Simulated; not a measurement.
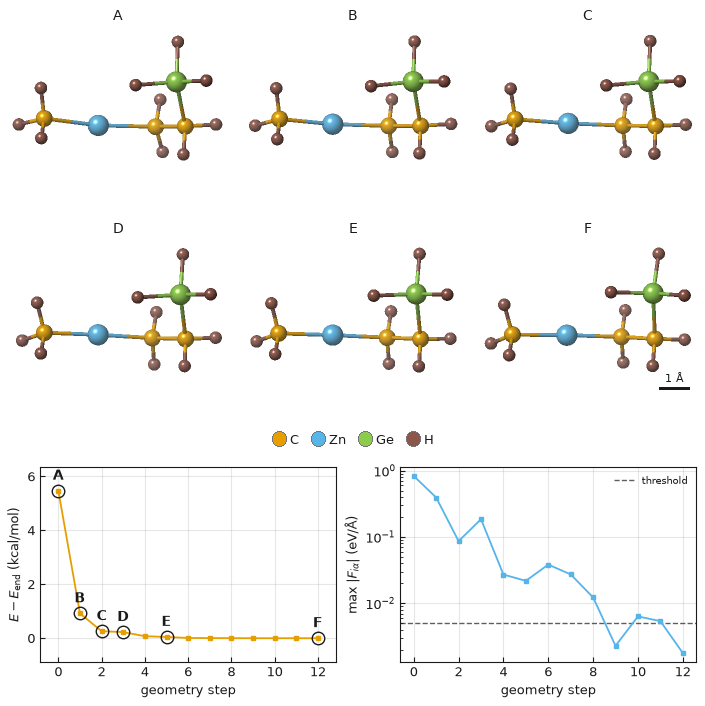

Frames of a relaxation of C$_{3}$H$_{10}$GeZn, marked on the history of the run. A ball-and-stick model, seen from a free direction.

The start comes from GFN2-xTB.

All numbers below come from RKS PBE0-D4/def2-TZVP.

Input
```yaml
crystal:
  periodic: [false, false, false]
  atoms:
    - {symbol: C, position_ang: [-2.984550, 0.300690, -0.248540]}
    - {symbol: Zn, position_ang: [-1.156410, -0.517480, -0.672280]}
    - {symbol: C, position_ang: [0.791990, -1.110280, -0.978670]}
    - {symbol: C, position_ang: [1.607670, -0.804820, 0.280010]}
    - {symbol: Ge, position_ang: [1.462130, 1.069160, 0.860070]}
    - {symbol: H, position_ang: [-2.930190, 1.385880, -0.287780]}
    - {symbol: H, position_ang: [-3.763100, -0.007210, -0.940440]}
    - {symbol: H, position_ang: [-3.321380, 0.034110, 0.750080]}
    - {symbol: H, position_ang: [1.201650, -0.528650, -1.809370]}
    - {symbol: H, position_ang: [0.931670, -2.159700, -1.244930]}
    - {symbol: H, position_ang: [2.668800, -1.034210, 0.111360]}
    - {symbol: H, position_ang: [1.287710, -1.444020, 1.108430]}
    - {symbol: H, position_ang: [0.036750, 1.402330, 1.221900]}
    - {symbol: H, position_ang: [2.300170, 1.381710, 2.062510]}
    - {symbol: H, position_ang: [1.867080, 2.032500, -0.212350]}
basis:
  gaussian: {orbitals: def2-TZVP}
hamiltonian: {xc: pbe0, dispersion: d4}
relax: {f_tol: 0.005, max_steps: 150}
```

Run as
```bash
dft run in.yaml --threads 2 --pin off --events-out ev --progress --plain --max-ram 32768MiB --backend cuda --devices 0, --max-vram 18GiB
```

Question: What happens along the run?

Answer: Over 12 geometry steps the energy falls by 5.47 kcal/mol. Largest force component: 0.83 eV/Å at the start, 0.0018 eV/Å at the end. The largest move after the best rigid fit is that of H15, 0.37 Å. Largest moves by element: H 0.37 Å, C 0.24 Å, Ge 0.23 Å, Zn 0.18 Å. Some distances before and after: Zn2–Ge5 3.424 → 3.556 Å, C1–Zn2 2.047 → 1.943 Å, Zn2–C3 2.060 → 1.963 Å, Ge5–H14 1.499 → 1.540 Å. Among the angles between lasting bonds that change: Zn2–C3–H10 115.7° → 107.8°, Zn2–C3–C4 108.9° → 115.6°, C1–Zn2–C3 172.2° → 178.5°. The run took about 27 s of wall time on a shared GPU. From step 0 to 1: H10 moves most (0.19 Å), energy −4.55 kcal/mol. From step 1 to 2: Zn and H atoms move most (0.07 Å), energy −0.66 kcal/mol. From step 2 to 3: H6 moves most (0.12 Å), energy −0.03 kcal/mol. From step 3 to 5: H13 moves most (0.07 Å), energy −0.18 kcal/mol. From step 5 to 12: H atoms move most (0.14 Å), energy −0.05 kcal/mol.

```json
{"step": "0", "E − E(0), kcal/mol": "0.00", "largest force component, eV/Å": "0.8325"}
{"step": "1", "E − E(0), kcal/mol": "-4.55", "largest force component, eV/Å": "0.3939"}
{"step": "2", "E − E(0), kcal/mol": "-5.21", "largest force component, eV/Å": "0.0868"}
{"step": "3", "E − E(0), kcal/mol": "-5.24", "largest force component, eV/Å": "0.1856"}
{"step": "4", "E − E(0), kcal/mol": "-5.39", "largest force component, eV/Å": "0.0272"}
{"step": "5", "E − E(0), kcal/mol": "-5.42", "largest force component, eV/Å": "0.0218"}
{"step": "6", "E − E(0), kcal/mol": "-5.46", "largest force component, eV/Å": "0.0384"}
{"step": "7", "E − E(0), kcal/mol": "-5.46", "largest force component, eV/Å": "0.0273"}
{"step": "8", "E − E(0), kcal/mol": "-5.47", "largest force component, eV/Å": "0.0123"}
{"step": "9", "E − E(0), kcal/mol": "-5.47", "largest force component, eV/Å": "0.0023"}
{"step": "10", "E − E(0), kcal/mol": "-5.47", "largest force component, eV/Å": "0.0064"}
{"step": "11", "E − E(0), kcal/mol": "-5.47", "largest force component, eV/Å": "0.0054"}
{"step": "12", "E − E(0), kcal/mol": "-5.47", "largest force component, eV/Å": "0.0018"}
```

Hardware: one NVIDIA H100 GPU, with 2 threads of AMD EPYC 7R13. The host and GPU were shared with other jobs. The program was a development build.
